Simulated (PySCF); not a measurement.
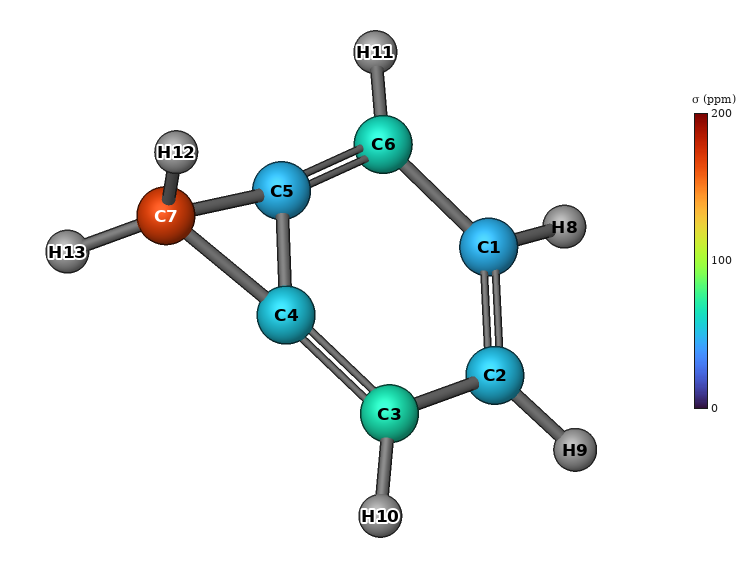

Atoms are coloured by their isotropic NMR shieldings (C only, the others grey). Geometry: a frame of a GFN2-xTB molecular-dynamics simulation, not a minimum. Method: GIAO PBE0/pcSseg-1 NMR shielding, non-relativistic, gas phase (PySCF 2.14.0).

List the isotropic NMR shieldings of the C atoms.

```
atom  σ (ppm)
  C1     47.7
  C2     51.7
  C3     67.3
  C4     54.6
  C5     48.6
  C6     63.7
  C7    168.5
```

Timing: the PBE0/pcSseg-1 NMR shielding run behind this (13 atoms in its input) needed 59 s of wall time on one thread (processor not recorded).
